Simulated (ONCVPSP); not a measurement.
Run report: Cl, pseudopotential generation

System: chlorine (Cl, Z = 17), core [Ne], reference valence 3s2 3p5, valence charge 7.
Method: ONCV potential, BLYP, scalar-relativistic, made with ONCVPSP 4.0.1.

Results in brief:

- outcome: generated
- cutoffs needed: 25 Ha and 61 Ha (the cutoffs at which the residual kinetic energy of the hardest occupied pseudo-wave falls to 1 and 0.1 mHa per electron)
- ghost test: no bound ghost flagged; no localised positive-energy state flagged
- largest excitation error: +59 meV (all-electron minus pseudo) for 3s2 3p2, out of 4 test configurations
- rms error of d²Exc/dni dnj: 2.12 mHa without and 2.05 mHa with the model core
- range over which the phases arctan(r R′/R) at the test radius agree within 0.05 rad (a looser test near the poles than one of phase shifts): s: over the whole range computed; p: up to about 4.9 Ha; d: over the whole range computed; f: not judged, local potential alone
- hardware: 1 CPU thread, shared host
- wall time: 7.4 s

Remarks:

Warnings of the program, in the generation or the tests: wellstate: negative energy specified for n= 4 l= 0.

Input file:
```
# ATOM AND REFERENCE CONFIGURATION
# atsym  z   nc   nv     iexc    psfile
  Cl 17.00    3    2  -106131      upf
#
#   n    l    f
    1    0    2.00
    2    0    2.00
    2    1    6.00
    3    0    2.00
    3    1    5.00
#
# PSEUDOPOTENTIAL AND OPTIMIZATION
# lmax
    2
#
#   l,   rc,      ep,       ncon, nbas, qcut
    0    1.25    0.00    4    7    5.10
    1    1.55    0.00    4    9    5.90
    2    1.35    0.18    3    7    7.20
#
# LOCAL POTENTIAL
# lloc, lpopt,  rc(5),   dvloc0
    4    2    0.90    1.00
#
# VANDERBILT-KLEINMAN-BYLANDER PROJECTORs
# l, nproj, debl
    0    2    0.55
    1    2    2.20
    2    2    1.00
#
# MODEL CORE CHARGE
# icmod, fcfact, rcfact
    3    3.75    1.10
#
# LOG DERIVATIVE ANALYSIS
# epsh1, epsh2, depsh
   -2.00    5.00    0.02
#
# OUTPUT GRID
# rlmax, drl
    6.00    0.01
#
# TEST CONFIGURATIONS
# ncnf
    4
# nvcnf
#   n    l    f
    2
    3    0    2.00
    3    1    4.00
#
    2
    3    0    2.00
    3    1    3.00
#
    2
    3    0    2.00
    3    1    2.00
#
    2
    3    0    1.00
    3    1    6.00
#
```

Launched with:
```bash
oncvpsp.x < Cl.dat > Cl.out
```

The program's output (extracts):
```
ONCVPSP  (Optimized Norm-Conservinng Vanderbilt PSeudopotential)
scalar-relativistic version 4.0.1

#   n    l    f        energy (Ha)
    1    0    2.00    -1.0116613E+02
    2    0    2.00    -9.2825849E+00
    2    1    6.00    -7.0460782E+00
    3    0    2.00    -7.5494585E-01
    3    1    5.00    -3.1087284E-01

Reference configufation results
  iterations    24
  all-electron total energy (Ha)   -4.61629436D+02

Begin loop to  construct optimized pseudo wave functions
and semi-local pseudopoentials for all angular momenta

WARNING wellstate: negative energy specified for n= 4 l=  0
WARNING scattering state with energy  0.25000000
WARNING will be used for the first projector

   Wellstate for l =  0  n =  4
     eigenvalue =   0.2500
     asymptotic potential =   0.7500
     half-point radius =  4.9895

Calculating optimized projector #   1

 for l=   0

    Fraction of norm inside rc  0.345752
    Optimizing pswf for qcut=   5.11 a_B^-1,  ecut=  13.07 Ha
    Residual kinetic energy error=  3.82D-03 Ha

    Energy error per electron        Cutoff
         Ha          eV             Ha
         0.01000     0.27211       11.04
         0.00100     0.02721       24.84
         0.00010     0.00272       61.23
         0.00001     0.00027       74.72

Calculating optimized projector #   2

 for l=   0

    Fraction of norm inside rc  0.067522
    Optimizing pswf for qcut=   5.11 a_B^-1,  ecut=  13.07 Ha
    Residual kinetic energy error=  1.44D-03 Ha

    Energy error per electron        Cutoff
         Ha          eV             Ha
         0.01000     0.27211        8.61
         0.00100     0.02721       14.36
         0.00010     0.00272       83.64
         0.00001     0.00027      109.23

   Wellstate for l =  1  n =  5
     eigenvalue =   1.8891
     asymptotic potential =   2.3891
     half-point radius =  3.9205

Calculating optimized projector #   1

 for l=   1

    Fraction of norm inside rc  0.414665
    Optimizing pswf for qcut=   5.90 a_B^-1,  ecut=  17.41 Ha
    Residual kinetic energy error=  5.44D-05 Ha

    Energy error per electron        Cutoff
         Ha          eV             Ha
         0.01000     0.27211        5.33
         0.00100     0.02721        7.45
         0.00010     0.00272       15.73
         0.00001     0.00027       68.05

Calculating optimized projector #   2

 for l=   1

    Fraction of norm inside rc  0.097090
    Optimizing pswf for qcut=   5.90 a_B^-1,  ecut=  17.41 Ha
    Residual kinetic energy error=  9.83D-05 Ha

    Energy error per electron        Cutoff
         Ha          eV             Ha
         0.01000     0.27211        6.20
         0.00100     0.02721        8.58
         0.00010     0.00272       17.29
         0.00001     0.00027       35.71

   Wellstate for l =  2  n =  3
     eigenvalue =   0.1800
     asymptotic potential =   0.6800
     half-point radius =  8.0499

   Wellstate for l =  2  n =  4
     eigenvalue =   1.1800
     asymptotic potential =   1.6800
     half-point radius =  3.7708

Calculating optimized projector #   1

 for l=   2

    Fraction of norm inside rc  0.052125
    Optimizing pswf for qcut=   7.20 a_B^-1,  ecut=  25.95 Ha
    Residual kinetic energy error=  1.05D-04 Ha

    Energy error per electron        Cutoff
         Ha          eV             Ha
         0.01000     0.27211       11.99
         0.00100     0.02721       19.57
         0.00010     0.00272       26.65
         0.00001     0.00027       98.63

Calculating optimized projector #   2

 for l=   2

    Fraction of norm inside rc  0.191410
    Optimizing pswf for qcut=   7.20 a_B^-1,  ecut=  25.95 Ha
    Residual kinetic energy error=  1.09D-03 Ha

    Energy error per electron        Cutoff
         Ha          eV             Ha
         0.01000     0.27211       19.65
         0.00100     0.02721       26.29
         0.00010     0.00272       46.76
         0.00001     0.00027      131.63

Construct Vanderbilt / Kleinmman-Bylander projectors

B matrix Hermiticity error, ll=   0
   1   2    4.9345E-05

  Orthonormal projector coefficients  1.4818E+01  4.0556E+00

B matrix Hermiticity error, ll=   1
   1   2   -1.1743E-04

  Orthonormal projector coefficients  3.6724E+00  5.9552E-01

B matrix Hermiticity error, ll=   2
   1   2    1.8471E-05

  Orthonormal projector coefficients -5.7826E+00 -1.6386E+00

Model core correction analysis
  based on d2Exc/dn_idn_j

d2excae - all-electron derivatives

   -3.372118D-02   -2.807525D-02
   -2.807571D-02   -2.582140D-02

d2excps - pseudofunction derivatives with no core correction

   -3.653413D-02   -3.009427D-02
   -3.009532D-02   -2.718008D-02

rms 2nd derivative error    2.116245E-03

rmatch, rhocmatch    0.8246    3.1069

Teter function model core charge with specified parameters

d2excps - pseudofunction derivatives with core correction

   -3.657094D-02   -2.998171D-02
   -2.998272D-02   -2.702668D-02

rms 2nd derivative error    2.052139E-03

Pseudoatom total energy  -14.923339

Diagnostic tests using Vanderbilt-Kleinman-Bylander pseudopotentials
  1 or more projectors used as specified by nproj input data

   l    rcore       rmatch      e in        delta e   norm test  slope test

   0   1.2534953   1.2915542  -0.7549458  -0.0000079   1.0000497   1.0003348
   0   1.2534953   1.2915542   0.2500000   0.0000069   1.0001715   1.0001715

   1   1.5547123   1.6019167  -0.3108728  -0.0000023   1.0000365   1.0000593
   1   1.5547123   1.6019167   1.8891272   0.0000016   1.0001985   1.0001985

   2   1.3548664   1.3960031   0.1800000  -0.0002446   1.0000450   1.0000450
   2   1.3548664   1.3960031   1.1800000  -0.0001738   1.0000725   1.0000725

 Testing for bound ghosts
   n   l    E NL Schr. Eq   E Basis Diag.   E Cutoff

   1   0       -0.754954       -0.743251    118.70

   2   1       -0.310875       -0.301153    162.94

 Testing for highly-localized positive-energy ghosts
       l    <radius>/rc     E Basis Diag.   E Cutoff

Test configuration 0

   n   l     f        eae           eps        diff
   1   0  2.0000 -101.16613155
   2   0  2.0000   -9.28258495
   2   1  6.0000   -7.04607819
   3   0  2.0000   -0.75494585   -0.75495376   -7.91D-06
   3   1  5.0000   -0.31087284   -0.31087515   -2.30D-06

    Total energies and differences
      AE_ref= -4.61629436D+02  AE_tst= -4.61629436D+02  dif=  0.00D+00
      PS_ref= -1.49233388D+01  PS_tst= -1.49233388D+01  dif= -1.07D-14
      PSP excitation error=  1.07D-14

Test configuration 1

   n   l     f        eae           eps        diff
   1   0  2.0000 -101.64708881
   2   0  2.0000   -9.75336380
   2   1  6.0000   -7.51803685
   3   0  2.0000   -1.17311831   -1.17286078    2.58D-04
   3   1  4.0000   -0.70836198   -0.70816810    1.94D-04

    Total energies and differences
      AE_ref= -4.61629436D+02  AE_tst= -4.61124854D+02  dif=  5.05D-01
      PS_ref= -1.49233388D+01  PS_tst= -1.44187787D+01  dif=  5.05D-01
      PSP excitation error=  2.20D-05

Test configuration 2

   n   l     f        eae           eps        diff
   1   0  2.0000 -102.22011859
   2   0  2.0000  -10.30660931
   2   1  6.0000   -8.07349256
   3   0  2.0000   -1.64423525   -1.64306808    1.17D-03
   3   1  3.0000   -1.15902189   -1.15805807    9.64D-04

    Total energies and differences
      AE_ref= -4.61629436D+02  AE_tst= -4.60195201D+02  dif=  1.43D+00
      PS_ref= -1.49233388D+01  PS_tst= -1.34895620D+01  dif=  1.43D+00
      PSP excitation error=  4.59D-04

Test configuration 3

   n   l     f        eae           eps        diff
   1   0  2.0000 -102.87665902
   2   0  2.0000  -10.93222395
   2   1  6.0000   -8.70250391
   3   0  2.0000   -2.15801204   -2.15466834    3.34D-03
   3   1  2.0000   -1.65348188   -1.65055947    2.92D-03

    Total energies and differences
      AE_ref= -4.61629436D+02  AE_tst= -4.58792414D+02  dif=  2.84D+00
      PS_ref= -1.49233388D+01  PS_tst= -1.20884840D+01  dif=  2.83D+00
      PSP excitation error=  2.17D-03

Test configuration 4

   n   l     f        eae           eps        diff
   1   0  2.0000 -101.21533289
   2   0  2.0000   -9.33154882
   2   1  6.0000   -7.09431741
   3   0  1.0000   -0.77894112   -0.77866961    2.72D-04
   3   1  6.0000   -0.33049585   -0.33045072    4.51D-05

    Total energies and differences
      AE_ref= -4.61629436D+02  AE_tst= -4.61183152D+02  dif=  4.46D-01
      PS_ref= -1.49233388D+01  PS_tst= -1.44771533D+01  dif=  4.46D-01
      PSP excitation error=  9.87D-05
```

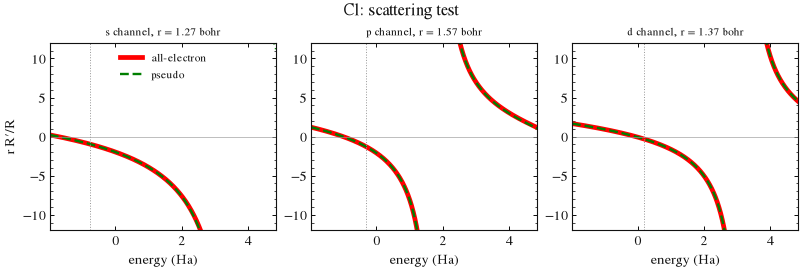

Logarithmic derivatives r R′/R at the test radius against energy, all-electron atom (solid) and pseudo-atom (dashed). Here R(r) is the radial function. The dotted line marks the reference energy of the channel. Not drawn: f: not judged.

- Zeros of the logarithmic derivative: s: all-electron -1.7 Ha, pseudo -1.7 Ha; p: all-electron -1.0 Ha, pseudo -1.0 Ha; d: all-electron -0.1 Ha, pseudo -0.1 Ha.
- Ghost states: the plot shows none: pseudo and all-electron curves have the same branches in all channels drawn. The separate test gives: no bound ghost flagged; no localised positive-energy state flagged.

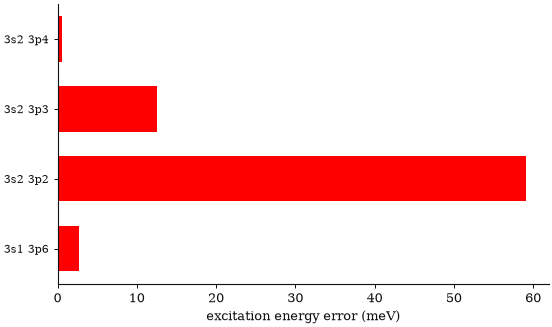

Errors, all-electron minus pseudo, of the energies of valence configurations relative to the unpolarised reference 3s2 3p5.

- Worst configuration: 3s2 3p2 (charge +3): the error is +59 meV on an all-electron energy of +77.20 eV relative to the reference, or 0.076 %.
- Errors in meV: 3s2 3p4: +0.6; 3s2 3p3: +12; 3s2 3p2: +59; 3s1 3p6: +2.7.

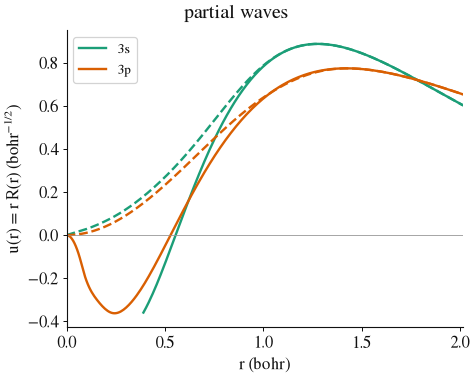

Partial waves u(r) = r R(r), all-electron (solid) and pseudo (dashed). The innermost oscillations of some all-electron curves aren't drawn. Reference configuration 3s2 3p5.

- Matching radii: 3s at 1.25 bohr; 3p at 1.55 bohr. The curves merge smoothly, so the plot gives these only roughly.
- Nodes of the pseudo-waves: 3s has no node; 3p has no node.
- Cutoffs needed: 25 Ha (loose) and 61 Ha (tight), as the cutoffs at which the residual kinetic energy of the hardest occupied pseudo-wave falls to 1 and 0.1 mHa per electron.

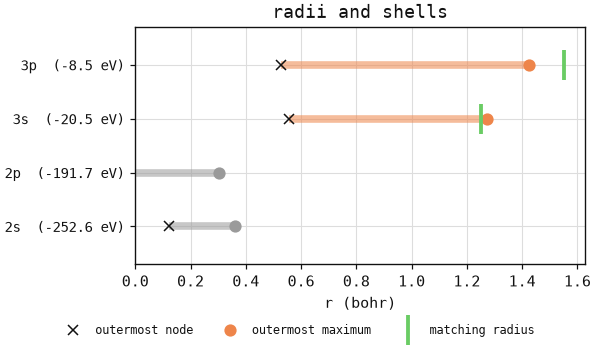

Outer shells of the all-electron reference atom: each bar runs from the outermost node (or the nucleus) to the outermost maximum of u(r); the tick is the radius chosen for the pseudo-wave. Shells without a tick have no pseudo-wave of their own. Levels, nodes and maxima are from ld1.x, scalar-relativistic.

- Radii against the shells: 3s: 1.25 bohr, between node and maximum; 3p: 1.55 bohr, outside the maximum.
